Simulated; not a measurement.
## AlH2Cl2: molecular dynamics (part 1 of 3)

The run: molecular dynamics of AlH2Cl2, multiplicity 2. Method and program: UKS PBE-D4/def2-SVP.

It belongs to a series of runs on one base structure; here: dynamics from the highest image of the converged band. Figures and captions count atoms from 1; the log counts them from 0 in places.

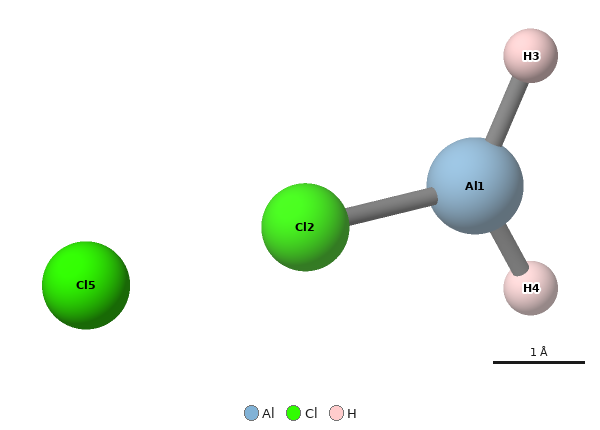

*The structure as given in the input (ball-and-stick view, seen at a tilt; atoms are numbered from 1 in the order of the input). Sticks mark near contacts.*

## Summary

| quantity | value |
| --- | --- |
| outcome | finished |
| mean temperature over the second half | 61 K |
| trajectory | 200 steps, 100 fs |
| ensemble | nve |
| temperature in the input | 100.0 K |
| time step | 0.5 fs |
| potential energy (last step) | −31650.2353 eV |
| mean-field energy (last step) | −31650.1531 eV |
| ⟨S²⟩ (last step) | 0.751 |
| largest force (length of the vector) (last step) | 0.487 eV/Å |
| hardware | 1 thread of Arm Neoverse V2, 24 GiB of memory available, shared host |
| wall time | 8.3 min |
| peak memory | 0.14 GiB |

## Notes

So short a trajectory is not equilibrated.

## Input file
```yaml
crystal:
  periodic: [false, false, false]
  atoms:
    - { symbol: Al, position_ang: [0.0, -0.039591, 0.011377] }
    - { symbol: Cl, position_ang: [0.0, 0.067522, 2.146446] }
    - { symbol: H, position_ang: [1.42337, -0.068116, -0.6924] }
    - { symbol: H, position_ang: [-1.42337, -0.068116, -0.6924] }
    - { symbol: Cl, position_ang: [0.0, 0.1083, 4.966977] }
magnetization:
  spin_polarized: true
  initial_magnetization: 1
basis:
  gaussian: { orbitals: def2-SVP }
hamiltonian:
  xc: pbe
  dispersion: d4
md:
  timestep: 0.5
  n_steps: 200
  ensemble: nve
  temperature: 100.0
  initial_velocities: maxwell_boltzmann
  seed: 4128
```

Run as:
```bash
dft run input.yaml --threads 1 --pin off --max-ram 2048MiB --backend cpu --events-out ev --progress --plain --runs-dir out
```

## Output
```
Engine: dft, aarch64-unknown-linux-gnu
Functional definition: PBE
  parameter kappa = 0.804
  parameter beta = 0.06672455060314922
  exchange = pbe_x(kappa = kappa, mu = beta*pi^2/3)
  correlation = pbe_c(beta = beta)
699 factors; their error is unknown
mean field evaluation 1: about -31649.2694 eV, gradient 1.1e1 eV
mean field evaluation 2: about -31649.7622 eV, gradient 8.3e0 eV
mean field evaluation 4: about -31650.2037 eV, gradient 5.6e-1 eV
mean field evaluation 8: about -31650.1660 eV, gradient 5.8e-2 eV
mean field evaluation 16: about -31650.1660 eV, gradient 2.5e-5 eV
mean field evaluation 32: about -31649.8574 eV, gradient 1.6e-1 eV
mean field evaluation 64: about -31644.2796 eV, gradient 1.6e1 eV
mean field -31650.16600917 eV, -1163.1221475840 hartree, gradient 1.2e-5 eV, S^2 0.751313; 8 other end points of the search recorded, 0 dependent functions left out
the calculation of the forces begins
reference -31650.16604716 eV, -1163.1221489800 hartree; 25, 24 occupied and 39, 40 virtual orbitals, 699 factors
md step     0: t =     0.00 fs  T =   100.0 K  F+E_penalty+E_count = -31650.25111585 eV  E_kin = 0.038778 eV  conserved = -31650.21233785 eV  (234 SCF iters)
these checks for a lower state are left out or cut short: starts, cluster_reference, orbital_swaps, neighbouring_geometries, increment
699 factors; their error is unknown
mean field -31650.16538973 eV, -1163.1221248201 hartree, gradient 5.2e-6 eV, S^2 0.751313; 0 other end points of the search recorded, 0 dependent functions left out
the calculation of the forces begins
reference -31650.16542773 eV, -1163.1221262165 hartree; 25, 24 occupied and 39, 40 virtual orbitals, 699 factors
md step     1: t =     0.50 fs  T =    98.4 K  F+E_penalty+E_count = -31650.25049874 eV  E_kin = 0.038163 eV  conserved = -31650.21233534 eV  (34 SCF iters)
[... from here on the SCF iterations and repeated set-up lines of each step are left out, up to the last step ...]
md step     2: t =     1.00 fs  T =    94.3 K  F+E_penalty+E_count = -31650.24887971 eV  E_kin = 0.036555 eV  conserved = -31650.21232429 eV  (35 SCF iters)
md step     3: t =     1.50 fs  T =    88.0 K  F+E_penalty+E_count = -31650.24644433 eV  E_kin = 0.034139 eV  conserved = -31650.21230551 eV  (32 SCF iters)
md step     4: t =     2.00 fs  T =    80.5 K  F+E_penalty+E_count = -31650.24349625 eV  E_kin = 0.031215 eV  conserved = -31650.21228148 eV  (33 SCF iters)
md step     5: t =     2.50 fs  T =    72.6 K  F+E_penalty+E_count = -31650.24042010 eV  E_kin = 0.028164 eV  conserved = -31650.21225583 eV  (33 SCF iters)
md step     6: t =     3.00 fs  T =    65.5 K  F+E_penalty+E_count = -31650.23762779 eV  E_kin = 0.025396 eV  conserved = -31650.21223196 eV  (34 SCF iters)
md step     7: t =     3.50 fs  T =    60.0 K  F+E_penalty+E_count = -31650.23549874 eV  E_kin = 0.023285 eV  conserved = -31650.21221390 eV  (34 SCF iters)
md step     8: t =     4.00 fs  T =    57.0 K  F+E_penalty+E_count = -31650.23431947 eV  E_kin = 0.022115 eV  conserved = -31650.21220458 eV  (32 SCF iters)
md step     9: t =     4.50 fs  T =    56.8 K  F+E_penalty+E_count = -31650.23423756 eV  E_kin = 0.022032 eV  conserved = -31650.21220557 eV  (32 SCF iters)
md step    10: t =     5.00 fs  T =    59.4 K  F+E_penalty+E_count = -31650.23523731 eV  E_kin = 0.023021 eV  conserved = -31650.21221669 eV  (32 SCF iters)
md step    11: t =     5.50 fs  T =    64.2 K  F+E_penalty+E_count = -31650.23714274 eV  E_kin = 0.024907 eV  conserved = -31650.21223604 eV  (33 SCF iters)
md step    12: t =     6.00 fs  T =    70.6 K  F+E_penalty+E_count = -31650.23964689 eV  E_kin = 0.027387 eV  conserved = -31650.21226019 eV  (34 SCF iters)
md step    13: t =     6.50 fs  T =    77.6 K  F+E_penalty+E_count = -31650.24236264 eV  E_kin = 0.030077 eV  conserved = -31650.21228565 eV  (32 SCF iters)
md step    14: t =     7.00 fs  T =    84.0 K  F+E_penalty+E_count = -31650.24488234 eV  E_kin = 0.032574 eV  conserved = -31650.21230859 eV  (33 SCF iters)
md step    15: t =     7.50 fs  T =    89.0 K  F+E_penalty+E_count = -31650.24683811 eV  E_kin = 0.034512 eV  conserved = -31650.21232564 eV  (33 SCF iters)
md step    16: t =     8.00 fs  T =    91.8 K  F+E_penalty+E_count = -31650.24795222 eV  E_kin = 0.035617 eV  conserved = -31650.21233487 eV  (32 SCF iters)
md step    17: t =     8.50 fs  T =    92.1 K  F+E_penalty+E_count = -31650.24806932 eV  E_kin = 0.035734 eV  conserved = -31650.21233554 eV  (35 SCF iters)
md step    18: t =     9.00 fs  T =    89.8 K  F+E_penalty+E_count = -31650.24716933 eV  E_kin = 0.034841 eV  conserved = -31650.21232810 eV  (33 SCF iters)
md step    19: t =     9.50 fs  T =    85.2 K  F+E_penalty+E_count = -31650.24536125 eV  E_kin = 0.033047 eV  conserved = -31650.21231398 eV  (33 SCF iters)
md step    20: t =    10.00 fs  T =    78.8 K  F+E_penalty+E_count = -31650.24286125 eV  E_kin = 0.030566 eV  conserved = -31650.21229527 eV  (32 SCF iters)
md step    21: t =    10.50 fs  T =    71.4 K  F+E_penalty+E_count = -31650.23996018 eV  E_kin = 0.027686 eV  conserved = -31650.21227423 eV  (33 SCF iters)
md step    22: t =    11.00 fs  T =    63.8 K  F+E_penalty+E_count = -31650.23698631 eV  E_kin = 0.024733 eV  conserved = -31650.21225352 eV  (34 SCF iters)
md step    23: t =    11.50 fs  T =    56.8 K  F+E_penalty+E_count = -31650.23426626 eV  E_kin = 0.022031 eV  conserved = -31650.21223518 eV  (33 SCF iters)
md step    24: t =    12.00 fs  T =    51.2 K  F+E_penalty+E_count = -31650.23209039 eV  E_kin = 0.019869 eV  conserved = -31650.21222102 eV  (33 SCF iters)
md step    25: t =    12.50 fs  T =    47.6 K  F+E_penalty+E_count = -31650.23068349 eV  E_kin = 0.018471 eV  conserved = -31650.21221235 eV  (34 SCF iters)
md step    26: t =    13.00 fs  T =    46.3 K  F+E_penalty+E_count = -31650.23018339 eV  E_kin = 0.017973 eV  conserved = -31650.21220995 eV  (31 SCF iters)
md step    27: t =    13.50 fs  T =    47.5 K  F+E_penalty+E_count = -31650.23062821 eV  E_kin = 0.018414 eV  conserved = -31650.21221403 eV  (31 SCF iters)
md step    28: t =    14.00 fs  T =    50.9 K  F+E_penalty+E_count = -31650.23195297 eV  E_kin = 0.019729 eV  conserved = -31650.21222423 eV  (33 SCF iters)
md step    29: t =    14.50 fs  T =    56.1 K  F+E_penalty+E_count = -31650.23399550 eV  E_kin = 0.021756 eV  conserved = -31650.21223963 eV  (33 SCF iters)
md step    30: t =    15.00 fs  T =    62.5 K  F+E_penalty+E_count = -31650.23651161 eV  E_kin = 0.024253 eV  conserved = -31650.21225877 eV  (33 SCF iters)
md step    31: t =    15.50 fs  T =    69.4 K  F+E_penalty+E_count = -31650.23919880 eV  E_kin = 0.026919 eV  conserved = -31650.21227983 eV  (34 SCF iters)
md step    32: t =    16.00 fs  T =    75.9 K  F+E_penalty+E_count = -31650.24172692 eV  E_kin = 0.029427 eV  conserved = -31650.21230033 eV  (33 SCF iters)
md step    33: t =    16.50 fs  T =    81.1 K  F+E_penalty+E_count = -31650.24377524 eV  E_kin = 0.031457 eV  conserved = -31650.21231795 eV  (34 SCF iters)
md step    34: t =    17.00 fs  T =    84.4 K  F+E_penalty+E_count = -31650.24507064 eV  E_kin = 0.032740 eV  conserved = -31650.21233034 eV  (33 SCF iters)
md step    35: t =    17.50 fs  T =    85.3 K  F+E_penalty+E_count = -31650.24542466 eV  E_kin = 0.033089 eV  conserved = -31650.21233557 eV  (34 SCF iters)
md step    36: t =    18.00 fs  T =    83.6 K  F+E_penalty+E_count = -31650.24476361 eV  E_kin = 0.032431 eV  conserved = -31650.21233244 eV  (34 SCF iters)
md step    37: t =    18.50 fs  T =    79.5 K  F+E_penalty+E_count = -31650.24314652 eV  E_kin = 0.030826 eV  conserved = -31650.21232081 eV  (34 SCF iters)
md step    38: t =    19.00 fs  T =    73.4 K  F+E_penalty+E_count = -31650.24076632 eV  E_kin = 0.028465 eV  conserved = -31650.21230171 eV  (33 SCF iters)
md step    39: t =    19.50 fs  T =    66.2 K  F+E_penalty+E_count = -31650.23793157 eV  E_kin = 0.025654 eV  conserved = -31650.21227766 eV  (35 SCF iters)
md step    40: t =    20.00 fs  T =    58.7 K  F+E_penalty+E_count = -31650.23502813 eV  E_kin = 0.022776 eV  conserved = -31650.21225212 eV  (32 SCF iters)
md step    41: t =    20.50 fs  T =    52.2 K  F+E_penalty+E_count = -31650.23246520 eV  E_kin = 0.020236 eV  conserved = -31650.21222872 eV  (33 SCF iters)
md step    42: t =    21.00 fs  T =    47.5 K  F+E_penalty+E_count = -31650.23061459 eV  E_kin = 0.018403 eV  conserved = -31650.21221135 eV  (32 SCF iters)
md step    43: t =    21.50 fs  T =    45.3 K  F+E_penalty+E_count = -31650.22975140 eV  E_kin = 0.017548 eV  conserved = -31650.21220292 eV  (32 SCF iters)
md step    44: t =    22.00 fs  T =    45.9 K  F+E_penalty+E_count = -31650.23000911 eV  E_kin = 0.017804 eV  conserved = -31650.21220484 eV  (31 SCF iters)
md step    45: t =    22.50 fs  T =    49.4 K  F+E_penalty+E_count = -31650.23135721 eV  E_kin = 0.019140 eV  conserved = -31650.21221682 eV  (32 SCF iters)
md step    46: t =    23.00 fs  T =    55.1 K  F+E_penalty+E_count = -31650.23360616 eV  E_kin = 0.021369 eV  conserved = -31650.21223683 eV  (32 SCF iters)
md step    47: t =    23.50 fs  T =    62.3 K  F+E_penalty+E_count = -31650.23643843 eV  E_kin = 0.024177 eV  conserved = -31650.21226138 eV  (33 SCF iters)
md step    48: t =    24.00 fs  T =    70.1 K  F+E_penalty+E_count = -31650.23946049 eV  E_kin = 0.027173 eV  conserved = -31650.21228712 eV  (33 SCF iters)
md step    49: t =    24.50 fs  T =    77.2 K  F+E_penalty+E_count = -31650.24226214 eV  E_kin = 0.029952 eV  conserved = -31650.21230996 eV  (33 SCF iters)
md step    50: t =    25.00 fs  T =    82.9 K  F+E_penalty+E_count = -31650.24447722 eV  E_kin = 0.032150 eV  conserved = -31650.21232675 eV  (36 SCF iters)
md step    51: t =    25.50 fs  T =    86.4 K  F+E_penalty+E_count = -31650.24583227 eV  E_kin = 0.033497 eV  conserved = -31650.21233562 eV  (35 SCF iters)
md step    52: t =    26.00 fs  T =    87.3 K  F+E_penalty+E_count = -31650.24617774 eV  E_kin = 0.033842 eV  conserved = -31650.21233593 eV  (36 SCF iters)
md step    53: t =    26.50 fs  T =    85.5 K  F+E_penalty+E_count = -31650.24549939 eV  E_kin = 0.033171 eV  conserved = -31650.21232807 eV  (36 SCF iters)
md step    54: t =    27.00 fs  T =    81.5 K  F+E_penalty+E_count = -31650.24391148 eV  E_kin = 0.031598 eV  conserved = -31650.21231377 eV  (36 SCF iters)
md step    55: t =    27.50 fs  T =    75.7 K  F+E_penalty+E_count = -31650.24163351 eV  E_kin = 0.029339 eV  conserved = -31650.21229500 eV  (34 SCF iters)
md step    56: t =    28.00 fs  T =    68.8 K  F+E_penalty+E_count = -31650.23895787 eV  E_kin = 0.026684 eV  conserved = -31650.21227415 eV  (34 SCF iters)
md step    57: t =    28.50 fs  T =    61.8 K  F+E_penalty+E_count = -31650.23621193 eV  E_kin = 0.023958 eV  conserved = -31650.21225361 eV  (34 SCF iters)
md step    58: t =    29.00 fs  T =    55.4 K  F+E_penalty+E_count = -31650.23371987 eV  E_kin = 0.021484 eV  conserved = -31650.21223559 eV  (36 SCF iters)
md step    59: t =    29.50 fs  T =    50.4 K  F+E_penalty+E_count = -31650.23176780 eV  E_kin = 0.019546 eV  conserved = -31650.21222178 eV  (35 SCF iters)
md step    60: t =    30.00 fs  T =    47.4 K  F+E_penalty+E_count = -31650.23057531 eV  E_kin = 0.018362 eV  conserved = -31650.21221363 eV  (34 SCF iters)
md step    61: t =    30.50 fs  T =    46.6 K  F+E_penalty+E_count = -31650.23027386 eV  E_kin = 0.018062 eV  conserved = -31650.21221163 eV  (34 SCF iters)
md step    62: t =    31.00 fs  T =    48.2 K  F+E_penalty+E_count = -31650.23089532 eV  E_kin = 0.018679 eV  conserved = -31650.21221611 eV  (34 SCF iters)
md step    63: t =    31.50 fs  T =    51.9 K  F+E_penalty+E_count = -31650.23236853 eV  E_kin = 0.020142 eV  conserved = -31650.21222665 eV  (34 SCF iters)
md step    64: t =    32.00 fs  T =    57.5 K  F+E_penalty+E_count = -31650.23452585 eV  E_kin = 0.022284 eV  conserved = -31650.21224231 eV  (37 SCF iters)
md step    65: t =    32.50 fs  T =    64.1 K  F+E_penalty+E_count = -31650.23711872 eV  E_kin = 0.024857 eV  conserved = -31650.21226160 eV  (36 SCF iters)
md step    66: t =    33.00 fs  T =    71.1 K  F+E_penalty+E_count = -31650.23984178 eV  E_kin = 0.027559 eV  conserved = -31650.21228259 eV  (34 SCF iters)
md step    67: t =    33.50 fs  T =    77.5 K  F+E_penalty+E_count = -31650.24236433 eV  E_kin = 0.030061 eV  conserved = -31650.21230298 eV  (34 SCF iters)
md step    68: t =    34.00 fs  T =    82.6 K  F+E_penalty+E_count = -31650.24436688 eV  E_kin = 0.032047 eV  conserved = -31650.21232035 eV  (35 SCF iters)
md step    69: t =    34.50 fs  T =    85.7 K  F+E_penalty+E_count = -31650.24558000 eV  E_kin = 0.033248 eV  conserved = -31650.21233236 eV  (36 SCF iters)
md step    70: t =    35.00 fs  T =    86.3 K  F+E_penalty+E_count = -31650.24582093 eV  E_kin = 0.033484 eV  conserved = -31650.21233711 eV  (36 SCF iters)
md step    71: t =    35.50 fs  T =    84.3 K  F+E_penalty+E_count = -31650.24502331 eV  E_kin = 0.032690 eV  conserved = -31650.21233357 eV  (36 SCF iters)
md step    72: t =    36.00 fs  T =    79.8 K  F+E_penalty+E_count = -31650.24325380 eV  E_kin = 0.030932 eV  conserved = -31650.21232143 eV  (35 SCF iters)
md step    73: t =    36.50 fs  T =    73.3 K  F+E_penalty+E_count = -31650.24071303 eV  E_kin = 0.028411 eV  conserved = -31650.21230206 eV  (35 SCF iters)
md step    74: t =    37.00 fs  T =    65.6 K  F+E_penalty+E_count = -31650.23771513 eV  E_kin = 0.025437 eV  conserved = -31650.21227777 eV  (34 SCF iters)
md step    75: t =    37.50 fs  T =    57.8 K  F+E_penalty+E_count = -31650.23464927 eV  E_kin = 0.022397 eV  conserved = -31650.21225221 eV  (35 SCF iters)
md step    76: t =    38.00 fs  T =    50.8 K  F+E_penalty+E_count = -31650.23192456 eV  E_kin = 0.019696 eV  conserved = -31650.21222900 eV  (35 SCF iters)
md step    77: t =    38.50 fs  T =    45.6 K  F+E_penalty+E_count = -31650.22990947 eV  E_kin = 0.017697 eV  conserved = -31650.21221200 eV  (36 SCF iters)
md step    78: t =    39.00 fs  T =    43.0 K  F+E_penalty+E_count = -31650.22887317 eV  E_kin = 0.016669 eV  conserved = -31650.21220402 eV  (34 SCF iters)
md step    79: t =    39.50 fs  T =    43.2 K  F+E_penalty+E_count = -31650.22894186 eV  E_kin = 0.016735 eV  conserved = -31650.21220639 eV  (34 SCF iters)
md step    80: t =    40.00 fs  T =    46.1 K  F+E_penalty+E_count = -31650.23007806 eV  E_kin = 0.017859 eV  conserved = -31650.21221867 eV  (35 SCF iters)
md step    81: t =    40.50 fs  T =    51.2 K  F+E_penalty+E_count = -31650.23208724 eV  E_kin = 0.019848 eV  conserved = -31650.21223882 eV  (38 SCF iters)
md step    82: t =    41.00 fs  T =    57.7 K  F+E_penalty+E_count = -31650.23464990 eV  E_kin = 0.022387 eV  conserved = -31650.21226328 eV  (35 SCF iters)
md step    83: t =    41.50 fs  T =    64.7 K  F+E_penalty+E_count = -31650.23737426 eV  E_kin = 0.025086 eV  conserved = -31650.21228869 eV  (34 SCF iters)
md step    84: t =    42.00 fs  T =    71.0 K  F+E_penalty+E_count = -31650.23985542 eV  E_kin = 0.027544 eV  conserved = -31650.21231102 eV  (34 SCF iters)
md step    85: t =    42.50 fs  T =    75.8 K  F+E_penalty+E_count = -31650.24173536 eV  E_kin = 0.029408 eV  conserved = -31650.21232719 eV  (36 SCF iters)
md step    86: t =    43.00 fs  T =    78.4 K  F+E_penalty+E_count = -31650.24275052 eV  E_kin = 0.030415 eV  conserved = -31650.21233544 eV  (37 SCF iters)
md step    87: t =    43.50 fs  T =    78.5 K  F+E_penalty+E_count = -31650.24276165 eV  E_kin = 0.030426 eV  conserved = -31650.21233515 eV  (37 SCF iters)
md step    88: t =    44.00 fs  T =    75.9 K  F+E_penalty+E_count = -31650.24176421 eV  E_kin = 0.029437 eV  conserved = -31650.21232679 eV  (37 SCF iters)
md step    89: t =    44.50 fs  T =    71.1 K  F+E_penalty+E_count = -31650.23988066 eV  E_kin = 0.027569 eV  conserved = -31650.21231211 eV  (37 SCF iters)
md step    90: t =    45.00 fs  T =    64.6 K  F+E_penalty+E_count = -31650.23733639 eV  E_kin = 0.025043 eV  conserved = -31650.21229291 eV  (35 SCF iters)
md step    91: t =    45.50 fs  T =    57.1 K  F+E_penalty+E_count = -31650.23442798 eV  E_kin = 0.022156 eV  conserved = -31650.21227197 eV  (35 SCF iters)
md step    92: t =    46.00 fs  T =    49.6 K  F+E_penalty+E_count = -31650.23148408 eV  E_kin = 0.019233 eV  conserved = -31650.21225147 eV  (36 SCF iters)
md step    93: t =    46.50 fs  T =    42.8 K  F+E_penalty+E_count = -31650.22882826 eV  E_kin = 0.016595 eV  conserved = -31650.21223356 eV  (35 SCF iters)
md step    94: t =    47.00 fs  T =    37.5 K  F+E_penalty+E_count = -31650.22674433 eV  E_kin = 0.014524 eV  conserved = -31650.21221998 eV  (35 SCF iters)
md step    95: t =    47.50 fs  T =    34.1 K  F+E_penalty+E_count = -31650.22544805 eV  E_kin = 0.013236 eV  conserved = -31650.21221199 eV  (36 SCF iters)
md step    96: t =    48.00 fs  T =    33.2 K  F+E_penalty+E_count = -31650.22506653 eV  E_kin = 0.012856 eV  conserved = -31650.21221031 eV  (34 SCF iters)
md step    97: t =    48.50 fs  T =    34.6 K  F+E_penalty+E_count = -31650.22562653 eV  E_kin = 0.013411 eV  conserved = -31650.21221509 eV  (33 SCF iters)
md step    98: t =    49.00 fs  T =    38.2 K  F+E_penalty+E_count = -31650.22705198 eV  E_kin = 0.014826 eV  conserved = -31650.21222591 eV  (34 SCF iters)
md step    99: t =    49.50 fs  T =    43.7 K  F+E_penalty+E_count = -31650.22917104 eV  E_kin = 0.016929 eV  conserved = -31650.21224190 eV  (34 SCF iters)
md step   100: t =    50.00 fs  T =    50.2 K  F+E_penalty+E_count = -31650.23173166 eV  E_kin = 0.019470 eV  conserved = -31650.21226132 eV  (35 SCF iters)
md step   101: t =    50.50 fs  T =    57.1 K  F+E_penalty+E_count = -31650.23442701 eV  E_kin = 0.022145 eV  conserved = -31650.21228231 eV  (37 SCF iters)
md step   102: t =    51.00 fs  T =    63.5 K  F+E_penalty+E_count = -31650.23692671 eV  E_kin = 0.024624 eV  conserved = -31650.21230256 eV  (35 SCF iters)
md step   103: t =    51.50 fs  T =    68.6 K  F+E_penalty+E_count = -31650.23891395 eV  E_kin = 0.026594 eV  conserved = -31650.21231965 eV  (37 SCF iters)
```
